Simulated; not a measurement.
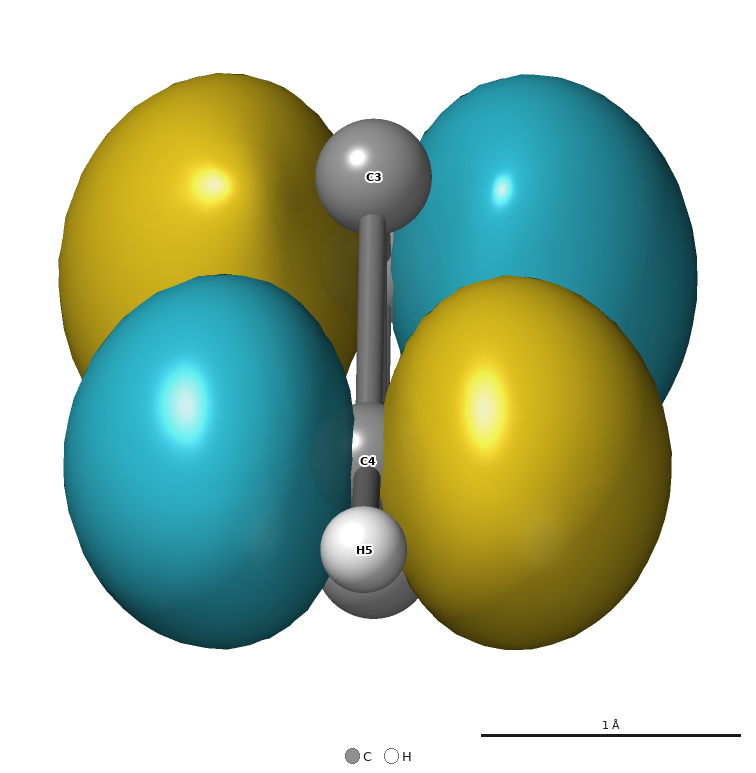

Figure. C4H (charge +1). The LUMO at ±0.2 Å⁻³ᐟ² (yellow and cyan are the two phases), seen at an oblique angle.

Geometry: PBE0-D4/def2-TZVP.

Theory: RKS PBE0-D4/def2-TZVP.

```tsv
atom	x (Å)	y (Å)	z (Å)
C	0.7513	1.2201	0.8742
C	0.7460	-0.1978	0.4317
C	-0.3759	0.8004	0.0027
C	-0.3170	-0.5158	-0.3712
H	-0.8044	-1.3069	-0.9374
```

### Describe this orbital and give its energy.

It lies mainly on C1 (about 45 %), C4 (about 35 %), C2 (about 10 %) and C3 (about 10 %); it changes sign across the molecular plane (π type); π-bonding across C2–C3; π-antibonding (a node) across C2–C4 and C3–C4. Its energy is −11.96 eV.

Time and hardware: the PBE0-D4/def2-TZVP single point behind this (5 atoms in its input) took 1 s (wall time) on 4 threads of Arm Neoverse V1. The host was shared, so the time is rough. The program was a development build.
